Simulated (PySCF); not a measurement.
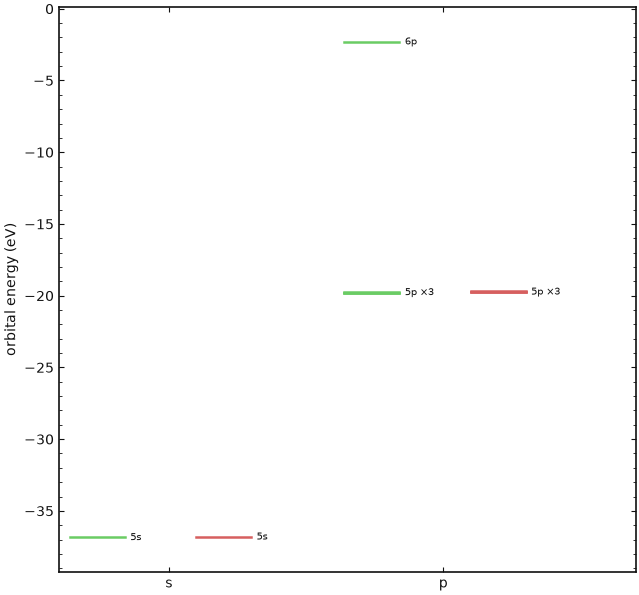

Fig. 1: Orbital energies of the mean field, from the top down to −36.8 eV, by angular momentum, α spin at the left of each column and β at the right; ×n counts the orbitals under one label. The highest filled orbital is 6p α at −2.30 eV, the lowest empty one s α at −0.981 eV.

# Atomic calculation, with input and output: Cs

Cs, configuration 1s2 2s2 2p6 3s2 3p6 3d10 4s2 4p6 4d10 5s2 5p6 6p1, multiplicity 2. Computed at this level: unrestricted HF, aug-cc-pVQZ-X2C, spin-free X2C-1e, Gaussian nucleus (PySCF).

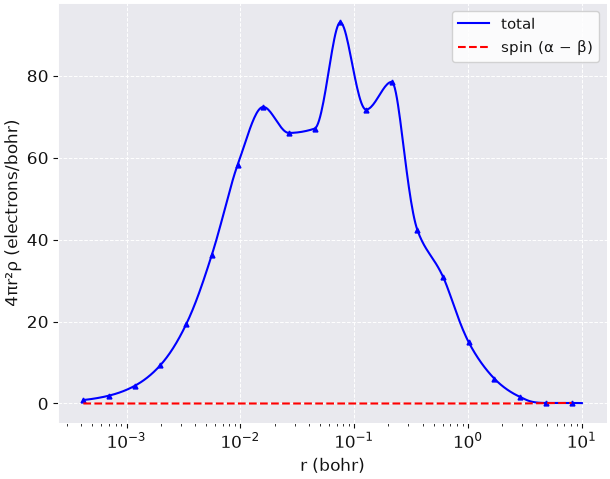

Fig. 2: Spherically averaged radial density 4πr²ρ of the mean field and its spin part; markers are the stored points, which are sparse, and the line is a monotone interpolation between them. The largest stored value is 93.0 electrons/bohr at r = 0.076 bohr. Root-mean-square radii of the shells: 4s 0.738, 4p 0.787, 4d 0.902, 5s 1.88, 5p 2.22, 6p 8.78 bohr.

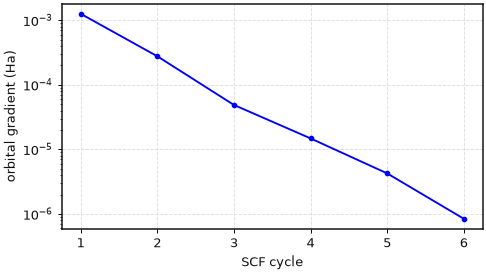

Fig. 3: Convergence: orbital gradient against the SCF cycle. The residual falls at every step. It goes from 0.0013 to 8.4×10⁻⁷ in 6 steps.

These pictures come from the run below.

Input:
```python
from pyscf import gto, scf, dft, mp, cc
import basis_set_exchange as bse
mol = gto.M(atom="Cs 0 0 0", charge=0, spin=1, symmetry="D2h",
            basis=gto.basis.parse(bse.get_basis("aug-cc-pVQZ-X2C", elements=["Cs"], fmt="nwchem")),
            nucmod="G")
mf = scf.UHF(mol).sfx2c1e()
mf.irrep_nelec = {'Ag': (9, 9), 'B1g': (2, 2), 'B2g': (2, 2), 'B3g': (2, 2), 'B1u': (4, 4), 'B2u': (5, 4), 'B3u': (4, 4)}
mf.kernel()
```

The script is an equivalent of what the driver set up; the driver started from orbitals of its own, so the log can be shorter than this script's would be, and it computed the properties (radii, ⟨L²⟩, response) afterwards. It held the occupations shell by shell, which the script's counts by irreducible representation don't always enforce.

Log (extracts):
```
damping factor = 0
level_shift factor = 0
DIIS = <class 'pyscf.scf.diis.CDIIS'>
diis_start_cycle = 1
diis_space = 10
diis_damp = 0
SCF conv_tol = 1e-09
SCF conv_tol_grad = None
number electrons alpha = 28  beta = 27
cycle= 1 E= -7783.05954639903  delta_E= -5.21e-05  |g|= 0.00126  |ddm|= 0.0182
cycle= 2 E= -7783.05954783293  delta_E= -1.43e-06  |g|= 0.000277  |ddm|= 0.00539
cycle= 3 E= -7783.0595479624  delta_E= -1.29e-07  |g|= 4.88e-05  |ddm|= 0.00272
cycle= 4 E= -7783.05954798032  delta_E= -1.79e-08  |g|= 1.48e-05  |ddm|= 0.00148
cycle= 5 E= -7783.05954798331  delta_E= -2.99e-09  |g|= 4.25e-06  |ddm|= 0.000643
cycle= 6 E= -7783.05954798361  delta_E= -2.98e-10  |g|= 8.43e-07  |ddm|= 0.000213
converged SCF energy = -7783.05954798361  <S^2> = 0.75000947  2S+1 = 2.0000095
```

Results in brief:

- outcome: converged
- total energy: −7783.0595 hartree
- ⟨S²⟩: 0.750
- ⟨L²⟩: 2.00
- SCF iterations: 6
- hardware: 1 CPU thread, shared host
- CPU time: 42 s (integrals apart)

Notes:

Radii and densities are those of the two-component orbitals, without the picture-change correction, so the innermost s shells come out slightly too small (about 1 % for 1s near Z = 40, more for heavier atoms). This is not the ground configuration of the species. To bear in mind: unstable response matrix: no polarizability.
